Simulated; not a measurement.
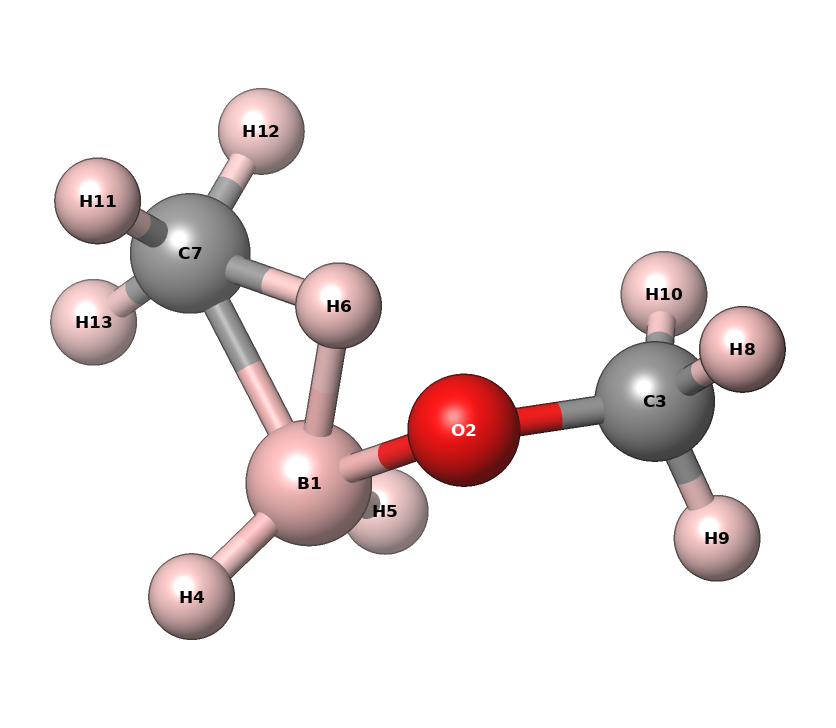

(Drawn from a calculation with the program.)

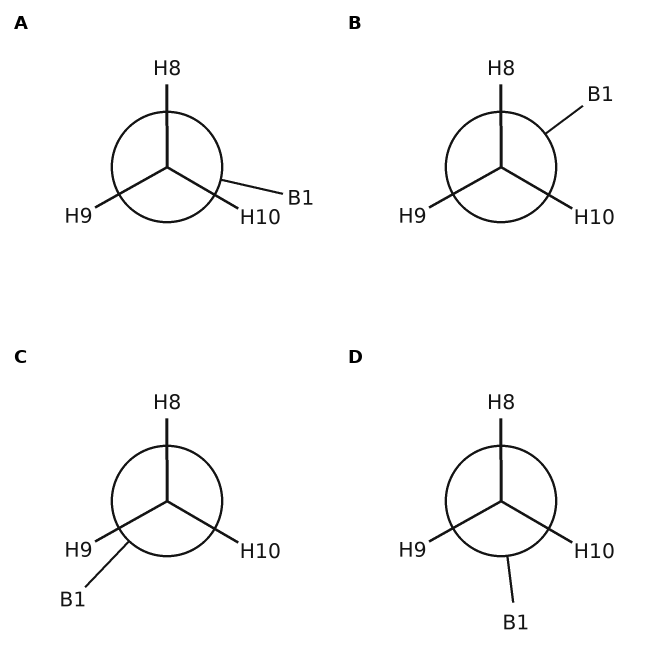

Atoms fade into the background with distance from the viewer. Bonds that would overlap in a projection are set slightly apart. Geometry: start.

**Which Newman projection shows the view along C3–O2, with C3 in front?**

D. The torsion angle H8–C3–O2–B1 is 173°, antiperiplanar (anti).

Run time: a run of the PBE0-D4/def2-SVP calculation behind this (13 atoms in its input) took 51 s on 4 threads of Arm Neoverse V2. The host was shared with other jobs. The program was a development build.
